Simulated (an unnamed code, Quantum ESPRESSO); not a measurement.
**Quantum ESPRESSO and the unnamed code on the carriers of GeF2 (invented, fluorite type)**

Wanted: the same band-edge quantities of GeF2 (invented, fluorite type) from two programs at one cell.

Main program and level: Quantum ESPRESSO 7.5 and the unnamed code; DFT LDA, scalar-relativistic, plane waves, GBRV ultrasoft pseudopotentials, in the first sound run; inputs show where later runs differ.

## Step 1: Set-up

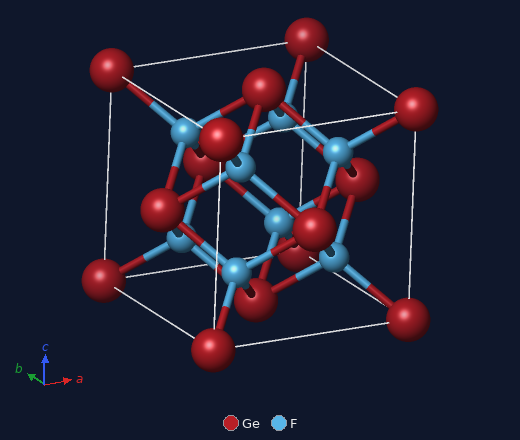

The starting structure, seen slightly off an axis (germanium red, fluorine blue). This picture shows the conventional cell, with its axes. Some periodic images of atoms are drawn too.

## Step 2: Ground state, Quantum ESPRESSO

The self-consistent density of the unstrained cell, on which its band runs build.

Input file scf.in:

```
&CONTROL
  calculation = 'scf'
  prefix      = 'x'
  outdir      = './tmp'
  pseudo_dir  = './pseudo'
  tprnfor     = .true.
  tstress     = .true.
/
&SYSTEM
  ibrav       = 0
  nat         = 3
  ntyp        = 2
  ecutwfc     = 45.0
  ecutrho     = 270.0
  occupations = 'fixed'
  nbnd        = 16
/
&ELECTRONS
  conv_thr         = 1.0d-12
  mixing_beta      = 0.7
  electron_maxstep = 100
/
ATOMIC_SPECIES
 Ge     72.6300  Ge.upf
 F      18.9984  F.upf
CELL_PARAMETERS angstrom
     0.000000000    2.682454657    2.682454657
     2.682454657    0.000000000    2.682454657
     2.682454657    2.682454657    0.000000000
ATOMIC_POSITIONS crystal
 Ge     0.000000000   0.000000000   0.000000000
 F      0.250000000   0.250000000   0.250000000
 F      0.750000000   0.750000000   0.750000000
K_POINTS automatic
 8 8 8 0 0 0
```

Started as:

```sh
$ OMP_NUM_THREADS=1 mpirun -n 4 pw.x -nk 4 -in scf.in > scf.out
```

Output:

```text
Program PWSCF v.7.5

     This program is part of the open-source Quantum ESPRESSO suite
     for quantum simulation of materials; please cite
         "P. Giannozzi et al., J. Phys.:Condens. Matter 21 395502 (2009);
         "P. Giannozzi et al., J. Phys.:Condens. Matter 29 465901 (2017);
         "P. Giannozzi et al., J. Chem. Phys. 152 154105 (2020);
     in publications or presentations arising from this work. More details at

     Message from routine setup:
     using ibrav=0 with symmetry is DISCOURAGED, use correct ibrav instead

     G-vector sticks info
     --------------------
     sticks:   dense  smooth     PW     G-vecs:    dense   smooth      PW
     Sum         955     649    199                19579    10777    1837

     Using Slab Decomposition

     bravais-lattice index     =            0
     lattice parameter (alat)  =       7.1688  a.u.
     unit-cell volume          =     260.5096 (a.u.)^3
     number of atoms/cell      =            3
     number of atomic types    =            2
     number of electrons       =        28.00
     number of Kohn-Sham states=           16
     kinetic-energy cutoff     =      45.0000  Ry
     charge density cutoff     =     270.0000  Ry
     scf convergence threshold =      1.0E-12
     mixing beta               =       0.7000
     number of iterations used =            8  plain     mixing
     Exchange-correlation=  SLA  PZ   NOGX NOGC
                           (   1   1   0   0   0   0   0)

     celldm(1)=   7.168797  celldm(2)=   0.000000  celldm(3)=   0.000000
     celldm(4)=   0.000000  celldm(5)=   0.000000  celldm(6)=   0.000000

     crystal axes: (cart. coord. in units of alat)
               a(1) = (   0.000000   0.707107   0.707107 )
               a(2) = (   0.707107   0.000000   0.707107 )
               a(3) = (   0.707107   0.707107   0.000000 )

     reciprocal axes: (cart. coord. in units 2 pi/alat)
               b(1) = ( -0.707107  0.707107  0.707107 )
               b(2) = (  0.707107 -0.707107  0.707107 )
               b(3) = (  0.707107  0.707107 -0.707107 )

     PseudoPot. # 1 for Ge read from file:
     ./pseudo/Ge.upf
     Pseudo is Ultrasoft + core correction, Zval = 14.0
     Using radial grid of  873 points,  6 beta functions with:
                l(1) =   0
                l(2) =   0
                l(3) =   1
                l(4) =   1
                l(5) =   2
                l(6) =   2
     Q(r) pseudized with  8 coefficients,  rinner =    1.400   1.400   1.400
                                                       1.400   1.400

     PseudoPot. # 2 for F  read from file:
     ./pseudo/F.upf
     Pseudo is Ultrasoft, Zval =  7.0
     Using radial grid of  799 points,  4 beta functions with:
                l(1) =   0
                l(2) =   0
                l(3) =   1
                l(4) =   1
     Q(r) pseudized with  8 coefficients,  rinner =    0.950   0.950   0.950

     atomic species   valence    mass     pseudopotential
     Ge               14.00    72.63000     Ge( 1.00)
     F                 7.00    18.99840     F ( 1.00)

     48 Sym. Ops., with inversion, found

   Cartesian axes

     site n.     atom                  positions (alat units)
         1        Ge     tau(   1) = (   0.0000000   0.0000000   0.0000000  )
         2        F      tau(   2) = (   0.3535534   0.3535534   0.3535534  )
         3        F      tau(   3) = (   1.0606602   1.0606602   1.0606602  )

     number of k points=    29
                       cart. coord. in units 2pi/alat
        k(    1) = (   0.0000000   0.0000000   0.0000000), wk =   0.0039062
        k(    2) = (   0.0883883   0.0883883  -0.0883883), wk =   0.0312500
        k(    3) = (   0.1767767   0.1767767  -0.1767767), wk =   0.0312500
        k(    4) = (   0.2651650   0.2651650  -0.2651650), wk =   0.0312500
        k(    5) = (  -0.3535534  -0.3535534   0.3535534), wk =   0.0156250
        k(    6) = (   0.1767767   0.0000000   0.0000000), wk =   0.0234375
        k(    7) = (   0.2651650   0.0883883  -0.0883883), wk =   0.0937500
        k(    8) = (   0.3535534   0.1767767  -0.1767767), wk =   0.0937500
        k(    9) = (  -0.2651650  -0.4419417   0.4419417), wk =   0.0937500
        k(   10) = (  -0.1767767  -0.3535534   0.3535534), wk =   0.0937500
        k(   11) = (  -0.0883883  -0.2651650   0.2651650), wk =   0.0937500
        k(   12) = (   0.0000000  -0.1767767   0.1767767), wk =   0.0468750
        k(   13) = (   0.3535534   0.0000000   0.0000000), wk =   0.0234375
        k(   14) = (   0.4419417   0.0883883  -0.0883883), wk =   0.0937500
        k(   15) = (  -0.1767767  -0.5303301   0.5303301), wk =   0.0937500
        k(   16) = (  -0.0883883  -0.4419417   0.4419417), wk =   0.0937500
[...]
k(   22) = (   0.3535534   0.1767767   0.0000000), wk =   0.0937500
        k(   23) = (  -0.2651650  -0.4419417   0.6187184), wk =   0.1875000
        k(   24) = (  -0.1767767  -0.3535534   0.5303301), wk =   0.0937500
        k(   25) = (  -0.1767767  -0.5303301   0.7071068), wk =   0.0937500
        k(   26) = (  -0.0883883  -0.4419417   0.6187184), wk =   0.1875000
        k(   27) = (   0.0000000  -0.3535534   0.5303301), wk =   0.0937500
        k(   28) = (  -0.7071068   0.1767767  -0.0000000), wk =   0.0468750
        k(   29) = (  -0.7071068   0.3535534   0.0000000), wk =   0.0234375

     Dense  grid:    19579 G-vectors     FFT dimensions: (  40,  40,  40)

     Smooth grid:    10777 G-vectors     FFT dimensions: (  32,  32,  32)

     Initial potential from superposition of free atoms

     starting charge      27.9993, renormalised to      28.0000
     Starting wfcs are   17 randomized atomic wfcs

     per-process dynamical memory:    21.7 Mb

     Self-consistent Calculation

     iteration #  1     ecut=    45.00 Ry     beta= 0.70
     Davidson diagonalization with overlap
     ethr =  1.00E-02,  avg # of iterations =  2.0

     total energy              =    -310.12470815 Ry
     estimated scf accuracy    <       0.35786199 Ry

     iteration #  2     ecut=    45.00 Ry     beta= 0.70
     Davidson diagonalization with overlap
     ethr =  1.28E-03,  avg # of iterations =  3.7

     total energy              =    -310.18753776 Ry
     estimated scf accuracy    <       0.57936609 Ry

     iteration #  3     ecut=    45.00 Ry     beta= 0.70
     Davidson diagonalization with overlap
     ethr =  1.28E-03,  avg # of iterations =  2.8

     total energy              =    -310.30259232 Ry
     estimated scf accuracy    <       0.00158282 Ry

     iteration #  4     ecut=    45.00 Ry     beta= 0.70
     Davidson diagonalization with overlap
     ethr =  5.65E-06,  avg # of iterations =  3.1

     total energy              =    -310.30304385 Ry
     estimated scf accuracy    <       0.00030593 Ry

     iteration #  5     ecut=    45.00 Ry     beta= 0.70
     Davidson diagonalization with overlap
     ethr =  1.09E-06,  avg # of iterations =  1.8

     total energy              =    -310.30302618 Ry
     estimated scf accuracy    <       0.00006314 Ry

     iteration #  6     ecut=    45.00 Ry     beta= 0.70
     Davidson diagonalization with overlap
     ethr =  2.25E-07,  avg # of iterations =  2.9

     total energy              =    -310.30304398 Ry
     estimated scf accuracy    <       0.00001799 Ry

     iteration #  7     ecut=    45.00 Ry     beta= 0.70
     Davidson diagonalization with overlap
     ethr =  6.42E-08,  avg # of iterations =  2.0

     total energy              =    -310.30304453 Ry
     estimated scf accuracy    <       0.00000170 Ry

     iteration #  8     ecut=    45.00 Ry     beta= 0.70
     Davidson diagonalization with overlap
     ethr =  6.06E-09,  avg # of iterations =  2.9

     total energy              =    -310.30304507 Ry
     estimated scf accuracy    <       0.00000020 Ry

     iteration #  9     ecut=    45.00 Ry     beta= 0.70
     Davidson diagonalization with overlap
     ethr =  7.09E-10,  avg # of iterations =  2.0

     total energy              =    -310.30304510 Ry
     estimated scf accuracy    <          7.7E-09 Ry

     iteration # 10     ecut=    45.00 Ry     beta= 0.70
     Davidson diagonalization with overlap
     ethr =  2.77E-11,  avg # of iterations =  3.2

     total energy              =    -310.30304510 Ry
     estimated scf accuracy    <          3.5E-11 Ry

     iteration # 11     ecut=    45.00 Ry     beta= 0.70
     Davidson diagonalization with overlap
     ethr =  1.25E-13,  avg # of iterations =  4.0

     total energy              =    -310.30304510 Ry
     estimated scf accuracy    <          2.0E-10 Ry

     iteration # 12     ecut=    45.00 Ry     beta= 0.70
     Davidson diagonalization with overlap
     ethr =  1.25E-13,  avg # of iterations =  3.1

     total energy              =    -310.30304510 Ry
     estimated scf accuracy    <          6.4E-12 Ry

     iteration # 13     ecut=    45.00 Ry     beta= 0.70
     Davidson diagonalization with overlap
     ethr =  1.00E-13,  avg # of iterations =  1.0

     total energy              =    -310.30304510 Ry
     estimated scf accuracy    <          2.3E-12 Ry

     iteration # 14     ecut=    45.00 Ry     beta= 0.70
     Davidson diagonalization with overlap
     ethr =  1.00E-13,  avg # of iterations =  1.0

     End of self-consistent calculation

          k = 0.0000 0.0000 0.0000 (  1363 PWs)   bands (ev):

   -18.0603 -18.0603 -18.0603 -18.0462 -18.0462 -17.1517 -15.8031   0.7206
     1.0925   1.0925   1.0925   2.2588   2.2588   2.2588  10.6544  10.6544

          k = 0.0884 0.0884-0.0884 (  1333 PWs)   bands (ev):

   -18.0742 -18.0590 -18.0590 -18.0461 -18.0461 -17.0896 -15.8250   0.0248
     1.0214   1.0872   1.0872   2.1848   2.1848   3.0610  10.3779  10.8307

          k = 0.1768 0.1768-0.1768 (  1332 PWs)   bands (ev):

   -18.1123 -18.0569 -18.0569 -18.0454 -18.0454 -16.9075 -15.9063  -0.9163
     0.8984   1.0891   1.0891   1.9953   1.9953   4.1906  10.0525  11.2701

          k = 0.2652 0.2652-0.2652 (  1329 PWs)   bands (ev):

   -18.1539 -18.0559 -18.0559 -18.0435 -18.0435 -16.6384 -16.0712  -1.5619
     0.7638   1.1237   1.1237   1.7782   1.7782   5.0042  10.0443  11.7327

          k =-0.3536-0.3536 0.3536 (  1350 PWs)   bands (ev):

   -18.1718 -18.0559 -18.0559 -18.0424 -18.0424 -16.3986 -16.2674  -1.7889
     0.7044   1.1573   1.1573   1.6703   1.6703   5.2943  10.1162  11.9321

          k = 0.1768 0.0000 0.0000 (  1323 PWs)   bands (ev):

   -18.0795 -18.0579 -18.0579 -18.0470 -18.0454 -17.0724 -15.8285  -0.1670
     0.8639   0.8639   1.3430   2.3553   2.3553   3.0158  10.1084  10.9814

          k = 0.2652 0.0884-0.0884 (  1334 PWs)   bands (ev):

   -18.1055 -18.0595 -18.0555 -18.0475 -18.0445 -16.9381 -15.8800  -0.9518
     0.6907   0.7031   1.5619   2.1514   2.3548   3.9159   9.7941  11.2968

          k = 0.3536 0.1768-0.1768 (  1327 PWs)   bands (ev):

   -18.1399 -18.0647 -18.0541 -18.0470 -18.0430 -16.7044 -16.0059  -1.6319
     0.5278   0.6654   1.6327   1.9208   2.2194   4.7955   9.8907  11.5741

          k =-0.2652-0.4419 0.4419 (  1329 PWs)   bands (ev):

[...]
k =-0.1768-0.3536 0.3536 (  1326 PWs)   bands (ev):

[...]
k =-0.0884-0.2652 0.2652 (  1338 PWs)   bands (ev):

[...]
k = 0.0000-0.1768 0.1768 (  1349 PWs)   bands (ev):

[...]
k = 0.3536 0.0000 0.0000 (  1331 PWs)   bands (ev):

[...]
k = 0.4419 0.0884-0.0884 (  1317 PWs)   bands (ev):

[...]
k =-0.1768-0.5303 0.5303 (  1318 PWs)   bands (ev):

[...]
k =-0.0884-0.4419 0.4419 (  1326 PWs)   bands (ev):

[...]
k = 0.0000-0.3536 0.3536 (  1320 PWs)   bands (ev):

[...]
k = 0.5303-0.0000 0.0000 (  1323 PWs)   bands (ev):

[...]
k =-0.0884-0.6187 0.6187 (  1324 PWs)   bands (ev):

[...]
k = 0.0000-0.5303 0.5303 (  1334 PWs)   bands (ev):

[...]
k =-0.7071 0.0000 0.0000 (  1338 PWs)   bands (ev):

[...]
k = 0.3536 0.1768 0.0000 (  1330 PWs)   bands (ev):

[...]
k =-0.2652-0.4419 0.6187 (  1328 PWs)   bands (ev):

[...]
k =-0.1768-0.3536 0.5303 (  1324 PWs)   bands (ev):

[...]
k =-0.1768-0.5303 0.7071 (  1330 PWs)   bands (ev):

[...]
k =-0.0884-0.4419 0.6187 (  1318 PWs)   bands (ev):

   -18.1532 -18.1003 -18.0493 -18.0463 -18.0433 -16.3855 -16.1602  -2.5788
    -0.3273   0.5969   1.6501   2.7076   2.8130   5.2191  10.2184  11.4583

          k = 0.0000-0.3536 0.5303 (  1330 PWs)   bands (ev):

   -18.1285 -18.1224 -18.0484 -18.0473 -18.0446 -16.3543 -16.2099  -2.4535
    -0.2541   0.9848   1.1831   2.5027   2.8291   5.2424  10.6604  11.0478

          k =-0.7071 0.1768-0.0000 (  1318 PWs)   bands (ev):

   -18.1784 -18.0726 -18.0508 -18.0443 -18.0424 -16.4779 -16.0502  -2.7442
    -0.3238   0.2037   2.2161   2.8000   2.9498   5.0964   9.5748  12.0824

          k =-0.7071 0.3536 0.0000 (  1316 PWs)   bands (ev):

   -18.1306 -18.1306 -18.0493 -18.0443 -18.0439 -16.2627 -16.2627  -2.6636
    -0.5072   1.1178   1.1178   2.8639   2.8845   5.2692  10.8373  10.8373

     highest occupied, lowest unoccupied level (ev):     5.2943    8.9620

!    total energy              =    -310.30304510 Ry
     estimated scf accuracy    <          5.2E-13 Ry

     The total energy is the sum of the following terms:
     one-electron contribution =    -164.88531552 Ry
     hartree contribution      =     104.54225558 Ry
     xc contribution           =     -75.46149902 Ry
     ewald contribution        =    -174.49848614 Ry

     convergence has been achieved in  14 iterations

     Forces acting on atoms (cartesian axes, Ry/au):

     atom    1 type  1   force =     0.00000000   -0.00000000    0.00000000
     atom    2 type  2   force =     0.00000000    0.00000000    0.00000000
     atom    3 type  2   force =     0.00000000   -0.00000000   -0.00000000

     Total force =     0.000000     Total SCF correction =     0.000000

     Computing stress (Cartesian axis) and pressure

          total   stress  (Ry/bohr**3)                   (kbar)     P=        7.99
   0.00005433   0.00000000   0.00000000            7.99        0.00        0.00
   0.00000000   0.00005433  -0.00000000            0.00        7.99       -0.00
  -0.00000000   0.00000000   0.00005433           -0.00        0.00        7.99

     Writing all to output data dir ./tmp/x.save/ :
     XML data file, charge density, pseudopotentials, collected wavefunctions

   JOB DONE.
```

Run time: 4.3 s. Hardware: 4 MPI ranks of Arm Neoverse V1, shared host; peak memory 0.08 GiB; 17 s of CPU time.

Numbers from this step:

```yaml
free_energy: -4221.8880 eV
energy_per_atom: -1407.2960 eV
volume_per_atom: 12.87 Å³
pressure: 0.799 GPa
gap_on_the_ground_state_mesh: 3.668 eV
```

At this level the gap is 3.67 eV on the k-mesh of the self-consistent run, which can miss the band edges.

[end of part 1 of 4]

[Launcher and loader lines and one remark on files are left out of these logs.]

[Logs are printed without paths, hosts, clocks, repeated set-up lines and the standing remarks that a program may print on its own settings, such as how far it seeks lower states.]

[Hosts, paths, dates, database ids (printed as entryN), source tags and the programs' standing remarks are cut or masked in the printed files.]
